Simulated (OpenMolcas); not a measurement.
# HIO: excited-state calculation (part 1 of 3)

- system: HIO (hypoiodous acid), SMILES OI
- method: CASPT2/ANO-RCC-VDZ, DKH2 (OpenMolcas 26.06)

The geometry comes from this level: PBE0-D4/def2-TZVP.

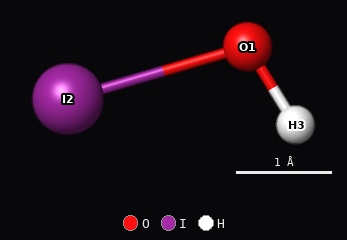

The structure as given in the input (ball-and-stick view, seen on its broad side; atoms are numbered from 1 in the order of the input).

### Input
```
>>> EXPORT MOLCAS_PRINT=2

&GATEWAY
 Coord=struct.xyz
 Basis=ANO-RCC-VDZ
 Group=NoSym
 RICD

&SEWARD

&RASSCF
 FileOrb=$CurrDir/step2.RasOrb
 Spin=1
 Nactel=14 0 0
 Inactive=24
 Ras2=9
 CIRoot=3 3 1
 OrbListing=Nothing
 OrbAppear=Compact

&CASPT2
 Multistate=all
 IPEA=0.25
 Imaginary=0.2
 Convergence=0.0001
```

### File struct.xyz
```
3

O     -0.376230    -0.467640    -0.253400
I      1.247110     0.130190     0.697040
H     -0.870890     0.337450    -0.443630
```

Command:
```bash
export MOLCAS_MEM=1860
pymolcas step9.inp > step9.log
```

### Log
```
--- Start Module: gateway ---

                                              &GATEWAY

                       available to each process: 1.9 GB of memory, 1 thread

++    Symmetry information:
      ---------------------

                    Character Table for C1

                             E
                    a        1  x, y, xy, Rz, z, xz, Ry, yz, Rx, I
--

++    Basis set information:
      ----------------------

      Basis set label: O.ANO-RCC...3S2P.

      Electronic valence basis set:
      ------------------
      Associated Effective Charge   8.000000 au
      Associated Actual Charge      8.000000 au
      Nuclear Model: Point charge

      Shell  nPrim  nBasis  Cartesian Spherical Contaminant
         s      14       3        X
         p       9       2        X

      Basis set label: I.ANO-RCC...6S5P2D.

      Electronic valence basis set:
      ------------------
      Associated Effective Charge  53.000000 au
      Associated Actual Charge     53.000000 au
      Nuclear Model: Point charge

      Shell  nPrim  nBasis  Cartesian Spherical Contaminant
         s      22       6        X
         p      19       5        X
         d      13       2                 X

      Basis set label: H.ANO-RCC...2S.

      Electronic valence basis set:
      ------------------
      Associated Effective Charge   1.000000 au
      Associated Actual Charge      1.000000 au
      Nuclear Model: Point charge

      Shell  nPrim  nBasis  Cartesian Spherical Contaminant
         s       8       2        X
--

++    Molecular structure info:
      -------------------------

                    ************************************************
                    **** Cartesian Coordinates / bohr, angstrom ****
                    ************************************************

     Center  Label                x              y              z                     x              y              z
        1      O1              -0.710972      -0.883712      -0.478857             -0.376230      -0.467640      -0.253400
        2      I2               2.356696       0.246023       1.317215              1.247110       0.130190       0.697040
        3      H3              -1.645744       0.637688      -0.838339             -0.870890       0.337450      -0.443630

                    ***************************************
                    *    InterNuclear Distances / bohr    *
                    ***************************************

               1 O1            2 I2            3 H3
    1 O1       0.000000
    2 I2       3.729981        0.000000
    3 H3       1.821451        4.562821        0.000000

                    *******************************************
                    *    InterNuclear Distances / angstrom    *
                    *******************************************

               1 O1            2 I2            3 H3
    1 O1       0.000000
    2 I2       1.973821        0.000000
    3 H3       0.963870        2.414541        0.000000
--

            Nuclear Potential Energy            129.68121656 au

--- Stop Module: gateway /rc=_RC_ALL_IS_WELL_ ---
--- Module gateway spent 4 seconds ---

--- Start Module: seward ---

                                              &SEWARD

                       available to each process: 1.9 GB of memory, 1 thread

               SEWARD will generate:
                  Multipole Moment integrals up to order  2
                  Kinetic Energy integrals
                  Nuclear Attraction integrals (point charge)
                  One-Electron Hamiltonian integrals
                  Velocity integrals
                  Relativistic Douglas-Kroll-Hess integrals:
                    - Parametrization         : EXP
                    - DKH order of Hamiltonian: 2
                    - DKH order of Properties : 0
                         - multipole moment operators
                         - electric potential operators
                         - contact operators
                  Orbital angular momentum around (  1.9877   0.1232   1.1025 )
                  Velocity quadrupole around (  1.9877   0.1232   1.1025 )
                  Atomic mean-field integrals
                  RI decomposed two-electron repulsion integrals stored Cholesky style
                   - acCD auxiliary basis
                   - CD Threshold:   1.00E-04

                   Integrals are discarded if absolute value <: 1.00E-14
                   Integral cutoff threshold is set to       <: 1.00E-16

            Nuclear Potential Energy            129.68121656 au

      Basis set specifications :
      Symmetry species         a
      Basis functions           42

--- Stop Module: seward /rc=_RC_ALL_IS_WELL_ ---
--- Module seward spent 1 second ---

--- Start Module: rasscf ---

                                              &RASSCF

                       available to each process: 1.9 GB of memory, 1 thread

      Header of the ONEINT file:
      --------------------------

      OrdInt status: non-squared

      Cartesian coordinates in angstrom:
      -----------------------------------------------------
      No.  Label        X            Y            Z
      -----------------------------------------------------
       1   O1        -0.37623000  -0.46764000  -0.25340000
       2   I2         1.24711000   0.13019000   0.69704000
       3   H3        -0.87089000   0.33745000  -0.44363000
      -----------------------------------------------------
      Nuclear repulsion energy =  129.68121656

++    Wave function specifications:
      -----------------------------

      Number of closed shell electrons          48
      Number of electrons in active shells      14
      Max number of holes in RAS1 space          0
      Max nr of electrons in RAS3 space          0
      Number of inactive orbitals               24
      Number of active orbitals                  9
      Number of secondary orbitals               9
      Spin quantum number                      0.0
      State symmetry                             1
--

++    Orbital specifications:
      -----------------------

      Symmetry species                           1
                                                 a
      Frozen orbitals                            0
      Inactive orbitals                         24
      Active orbitals                            9
      RAS1 orbitals                              0
      RAS2 orbitals                              9
      RAS3 orbitals                              0
      Secondary orbitals                         9
      Deleted orbitals                           0
      Number of basis functions                 42
--

++    CI expansion specifications:
      ----------------------------

      Number of CSFs                           540
      Number of spin combinations              666
      Number of determinants                  1296
      Number of root(s) required                 3
      Root chosen for geometry opt.              3
      CI roots used                              1     2     3
      weights                                0.333 0.333 0.333
      highest root included in the CI            3
      max. size of the explicit Hamiltonian    200
--

++    Optimization specifications:
      ----------------------------

      RASSCF algorithm: LK RI/DF
      Maximum number of macro iterations       200
      Maximum number of SX iterations          100
      Threshold for RASSCF energy            1.000E-08
      Threshold for max MO rotation          1.000E-01
      Threshold for max BLB element          1.000E-04
      Level shift parameter                  5.000E-01
      Make Quasi-Newton update
--

      The MO-coefficients are taken from the file:
      step2.RasOrb
      Title: RASSCF average (pseudo-natural) orbitals

      Total molecular charge    0.00

      ************************************************************************************************************************
      *                                            Wave function control section                                             *
      ************************************************************************************************************************

                                         RASSCF iterations: Energy and convergence statistics
                                         ----------------------------------------------------

          iter iter root      energy       change     param      element    value   shift minimum  type update hh:mm:ss
 Nr of preliminary CI iterations:   4
      Total energies have been shifted. Add                -7000.00 au
        1   1    5    0  -186.24525877    0.00E+00  -2.35E-04   15  33 1  1.99E-04*  0.05   0.00    SX    NO    0:00:00
        2   1    5    0  -186.24525880   -3.14E-08*  6.27E-05   25  42 1  3.60E-05   0.05   0.00    SX    NO    0:00:00
        3   1    4    0  -186.24525880   -5.11E-09   2.26E-05   25  42 1 -8.56E-06   0.05   0.00    SX    NO    0:00:00
        4   5    5    0  -186.24526044   -1.64E-06* -2.21E-04   15  33 1 -1.84E-04*  0.05   0.00    SX    NO    0:00:00
        5   3    4    0  -186.24526046   -2.06E-08* -3.32E-04   25  34 1  2.76E-05   0.05   2.50    LS   YES    0:00:00
        6   3    5    0  -186.24526045    1.60E-08* -1.68E-04   15  33 1  2.51E-04*  0.05   0.27    LS   YES    0:00:00
        7   3    5    0  -186.24526047   -1.95E-08* -1.13E-04   15  33 1  1.18E-04*  0.05   1.31    QN   YES    0:00:00
        8   1    4    0  -186.24526046    3.81E-10   2.09E-05   27  34 1 -8.08E-06   0.05   0.31    QN   YES    0:00:00
      Convergence after  8 iterations
        9   1    4    0  -186.24526047   -5.24E-09   2.09E-05   15  42 1  3.38E-06   0.05   0.31    QN   YES    0:00:00

      ************************************************************************************************************************
                                                      Wave function printout:
                       occupation of active orbitals, and spin coupling of open shells (u,d: Spin up or down)
      ************************************************************************************************************************

      Note: transformation to natural orbitals
      has been made, which may change the order of the CSFs.

      printout of CI-coefficients larger than  0.05 for root  1
      energy=   -7186.341560
      conf/sym  111111111     Coeff  Weight
             1  222222200  -0.96560 0.93238
             3  22222u2d0  -0.05968 0.00356
             4  2222u22d0   0.12281 0.01508
            10  222202220   0.16526 0.02731
           276  220222202   0.09176 0.00842

      printout of CI-coefficients larger than  0.05 for root  2
      energy=   -7186.212311
      conf/sym  111111111     Coeff  Weight
             2  222222ud0  -0.95697 0.91579
            54  222ud2220   0.24679 0.06091
           277  220222ud2   0.09170 0.00841

      printout of CI-coefficients larger than  0.05 for root  3
      energy=   -7186.181910
      conf/sym  111111111     Coeff  Weight
             1  222222200  -0.05367 0.00288
             3  22222u2d0   0.96402 0.92933
             9  2222ud220   0.18576 0.03451
            10  222202220   0.05887 0.00347
            94  22u2d2220  -0.09272 0.00860
           278  22022u2d2  -0.09433 0.00890

      Natural orbitals and occupation numbers for root  1
      sym 1:   1.998801   1.999067   1.972515   1.999575   1.930097   1.998072   1.997743   0.075670   0.028459

      Natural orbitals and occupation numbers for root  2
      sym 1:   1.999058   1.999961   1.972285   1.932223   1.932726   1.999907   1.067616   1.066461   0.029764

      Natural orbitals and occupation numbers for root  3
      sym 1:   1.996970   1.999902   1.963911   1.999977   1.980337   1.115826   1.999660   0.914900   0.028517

      ************************************************************************************************************************
      *                                                    Final results                                                     *
      ************************************************************************************************************************

++    Final optimization conditions:
      ------------------------------

      Average CI energy                           -7186.24526047
      RASSCF energy for state  3                  -7186.18190990
      Super-CI energy                                -0.00000000
      RASSCF energy change                            0.00000000
      Max change in MO coefficients               1.833E-05
      Max non-diagonal density matrix element     2.087E-05
      Maximum BLB matrix element                  3.380E-06
      (orbital pair  15,  42 in symmetry   1)
      Norm of electronic gradient            4.598E-02
--

      Final state energy(ies):
      ------------------------

::    RASSCF root number  1 Total energy:  -7186.34156045
::    RASSCF root number  2 Total energy:  -7186.21231106
::    RASSCF root number  3 Total energy:  -7186.18190990
      Von Neumann Entropy (Root   1) =  0.34012

      Mulliken population analysis for root number:  1
      -----------------------------------------------

++    Molecular charges:
      ------------------

      Mulliken charges per centre
      ---------------------------

                O1      I2      H3
      Total    8.5535 52.7403  0.7062

      N-E     -0.5535  0.2597  0.2938

      Total electronic charge=   62.000000

      Total            charge=   -0.000000
--

      Expectation values of various properties for root number:  1
      -----------------------------------------------------------

++    Molecular properties:
      ---------------------

      Charge (e):
                      =   -0.0000
      Dipole Moment (debye):
      Origin of the operator (angstrom)=    1.0518    0.0652    0.5834
                   X=  2.2737E-03               Y=  2.0331E+00               Z=  2.0591E-01           Total=  2.0435E+00
      Quadrupole Moment (debye*angstrom):
      Origin of the operator (angstrom)=    1.0518    0.0652    0.5834
                  XX= -3.1862E+01              XY= -2.9269E+00              XZ=  1.6987E+00              YY= -3.5647E+01
                  YZ= -1.6202E+00              ZZ= -3.4728E+01
      In traceless form (debye*angstrom)
                  XX=  3.3254E+00              XY= -4.3903E+00              XZ=  2.5480E+00              YY= -2.3514E+00
                  YZ= -2.4303E+00              ZZ= -9.7401E-01
--

      LoProp population analysis for root number:  1
      -----------------------------------------------

++    LoProp analysis:
      ----------------

++    Static properties:
      ------------------

      LoProp Charges per center

                   O1       I2       H3
      Nuclear      8.0000  53.0000   1.0000
      Electronic  -8.5690 -52.7409  -0.6901

      Total       -0.5690   0.2591   0.3099
--

      Natural Bond Order analysis for root number:  1

++    Natural Bond Order analysis
      ---------------------------
      Based on LoProp computed density
      -------------------------------------------------------------------------------------
      Atom A       Atom B       Bond Order
      -------------------------------------------------------------------------------------
      NBO located      0.999 non-bonded electrons on atom O1
      NBO located      0.984 non-bonded electrons on atom I2
      NBO located      0.998 non-bonded electrons on atom I2
      NBO located      0.999 non-bonded electrons on atom I2
      NBO located      0.999 non-bonded electrons on atom I2
      NBO located      1.000 non-bonded electrons on atom I2
      NBO located      1.000 non-bonded electrons on atom I2
      NBO located      1.000 non-bonded electrons on atom I2
      NBO located      1.000 non-bonded electrons on atom I2
      NBO located      1.000 non-bonded electrons on atom I2
      NBO located      1.000 non-bonded electrons on atom I2
      NBO located      1.000 non-bonded electrons on atom I2
      NBO located      1.000 non-bonded electrons on atom I2
      NBO located      1.000 non-bonded electrons on atom I2
      NBO located      1.000 non-bonded electrons on atom I2
      NBO located      1.000 non-bonded electrons on atom I2
      NBO located      1.000 non-bonded electrons on atom I2
      NBO located      1.000 non-bonded electrons on atom I2
      NBO located      1.000 non-bonded electrons on atom I2
      NBO located      1.000 non-bonded electrons on atom I2
      NBO located      1.000 non-bonded electrons on atom I2
      NBO located      1.000 non-bonded electrons on atom I2
      NBO located      1.000 non-bonded electrons on atom I2
      NBO located      1.000 non-bonded electrons on atom I2
      NBO located      1.000 non-bonded electrons on atom I2
      The remaining    6.124 electrons are to be considered as diffuse
--

--

      Von Neumann Entropy (Root   2) =  1.17387

      Mulliken population analysis for root number:  2
      -----------------------------------------------

++    Molecular charges:
      ------------------

      Mulliken charges per centre
      ---------------------------

                O1      I2      H3
      Total    8.4039 52.8810  0.7151

      N-E     -0.4039  0.1190  0.2849

      Total electronic charge=   62.000000

      Total            charge=   -0.000000
--

      Expectation values of various properties for root number:  2
      -----------------------------------------------------------

++    Molecular properties:
      ---------------------
```

Timing: the OpenMolcas run behind this (3 atoms in its input) took 14 s (wall time) on one thread of Arm Neoverse V1. The host was shared with other jobs.
